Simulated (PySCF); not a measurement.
**Excited-state calculation of C$_{3}$H$_{6}$O$_{2}$**

System: C$_{3}$H$_{6}$O$_{2}$ (methyl acetate), SMILES COC(C)=O.
Method: TDDFT CAM-B3LYP/def2-SVPD, vertical, IEF-PCM dichloromethane (non-equilibrium linear response), core orbitals frozen in the response (PySCF 2.14.0).

The geometry comes from this level: PBE0-D3(BJ)/def2-SVP. It belongs to a series of runs on one base structure; here: solvent dichloromethane.

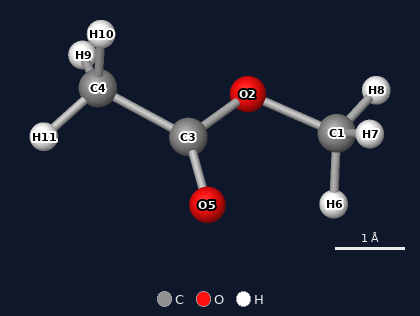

The structure as given in the input (ball-and-stick view, seen at a tilt; atoms are numbered from 1 in the order of the input).

Input:
```
{"job": {"kind": "uv", "xc": "CAM-B3LYP", "basis": "def2-SVPD", "solvent": "dichloromethane", "nstates": 6, "ntriplets": 0}, "charge": 0, "multiplicity": 1}
C      1.810092    -0.315453     0.200952
O      0.635295     0.331772    -0.253266
C     -0.523098    -0.234411     0.114542
C     -1.699591     0.558036    -0.375177
O     -0.583856    -1.236230     0.776763
H      1.862201    -1.347287    -0.177075
H      1.840289    -0.351668     1.300262
H      2.653771     0.270963    -0.181814
H     -1.480368     1.047331    -1.332446
H     -1.928850     1.342980     0.362485
H     -2.571914    -0.100520    -0.459954
```

The first line tells a small driver script what to run in PySCF; the rest is the geometry in Å.

Run as:
```bash
OMP_NUM_THREADS=1 python <driver script> task.json out
```

What the program printed:
```
coarse grid: 9152 points
cycle   1  E = -267.8960330409  dE =  7.204e-01  |g| = 8.656e-01  |ddm| = 4.318e+00
cycle   2  E = -267.7657171516  dE =  1.303e-01  |g| = 1.246e+00  |ddm| = 2.115e+00
cycle   3  E = -268.0382491421  dE = -2.725e-01  |g| = 1.173e-01  |ddm| = 1.345e+00
cycle   4  E = -268.0402624915  dE = -2.013e-03  |g| = 5.888e-02  |ddm| = 1.559e-01
cycle   5  E = -268.0408637002  dE = -6.012e-04  |g| = 1.028e-02  |ddm| = 5.160e-02
cycle   6  E = -268.0408863365  dE = -2.264e-05  |g| = 3.077e-03  |ddm| = 1.694e-02
cycle   7  E = -268.0408888065  dE = -2.470e-06  |g| = 5.905e-04  |ddm| = 5.761e-03
final grid: 88272 points
cycle   8  E = -268.1004870649  dE = -2.360e-05  |g| = 3.068e-03  |ddm| = 4.496e-02
cycle   9  E = -268.1004871667  dE = -1.017e-07  |g| = 3.192e-03  |ddm| = 9.133e-03
cycle  10  E = -268.1004891668  dE = -2.000e-06  |g| = 4.440e-04  |ddm| = 3.617e-03
cycle  11  E = -268.1004892006  dE = -3.380e-08  |g| = 1.507e-04  |ddm| = 6.089e-04
cycle  12  E = -268.1004892046  dE = -4.062e-09  |g| = 6.001e-05  |ddm| = 2.326e-04
cycle  13  E = -268.1004892053  dE = -6.975e-10  |g| = 1.332e-05  |ddm| = 5.586e-05
```

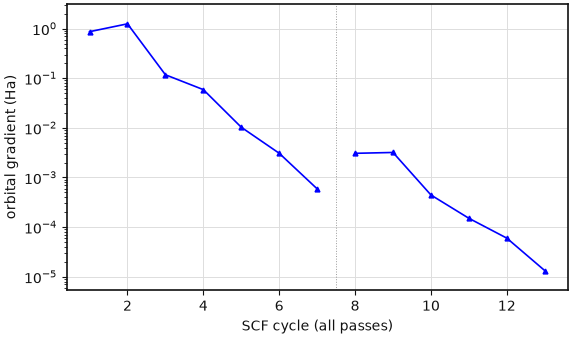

Convergence of the self-consistent field: orbital gradient against the SCF cycle. The dotted line marks the change from a coarse to the final integration grid. The first 7 cycles use a coarse grid, the final grid takes over at cycle 8, and the field converges after 13 cycles in all.

```
converged SCF energy = -268.1004892053

Static polarisability (au): isotropic 55.757, principal 45.624 58.469 63.178

Singlet excitations
state   eV       nm        f      main configurations
  1   6.1087    203.0   0.00116   H->L+1 0.61, H->L 0.36
  2   7.9456    156.0   0.01611   H->L 0.54, H->L+1 0.30
  3   8.1682    151.8   0.20274   H-1->L+1 0.47, H-1->L 0.41
  4   8.5155    145.6   0.02451   H-1->L 0.50, H-1->L+1 0.43
  5   8.8290    140.4   0.00035   H-2->L+1 0.54, H-2->L 0.34
  6   9.1394    135.7   0.00155   H->L+2 0.84
```

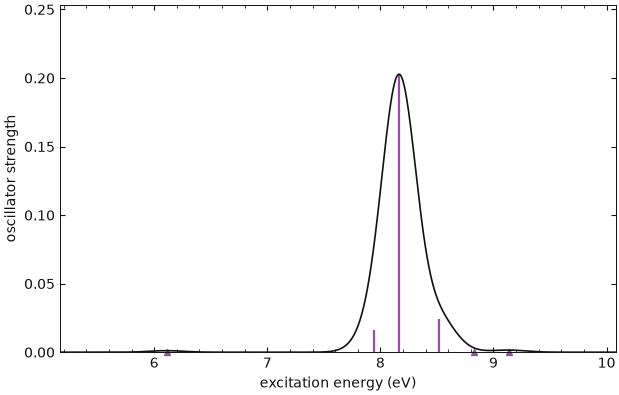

Computed excitations as sticks (degenerate states added up, dark ones marked on the axis), with a Gaussian envelope of 0.35 eV full width at half maximum, scaled to the tallest. Of the 6 states the lowest lies at 6.11 eV (f = 0.001); the strongest line is at 8.17 eV, or 152 nm (f = 0.203).

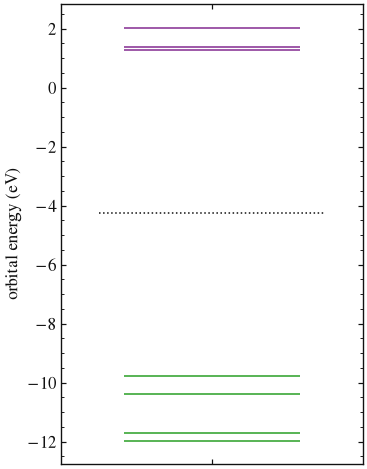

Orbital energies near the frontier; the dotted line parts filled from empty levels, and levels within 0.02 eV of each other stand side by side. Highest filled −9.79 eV, lowest empty 1.28 eV, 11.07 eV apart.

Key numbers:

| quantity | value |
| --- | --- |
| outcome | converged |
| total energy | −268.100489 hartree |
| HOMO | −9.79 eV |
| LUMO | 1.28 eV |
| dipole moment | 2.44 D |
| mean polarisability | 55.76 a.u. |
| lowest excitation | 6.11 eV |
| hardware | 1 CPU thread, shared host |
| wall time | 34 s |
| peak memory | 0.72 GiB |

Hardware: one thread of Intel Xeon at 2.5 GHz. The machine was shared with other jobs.
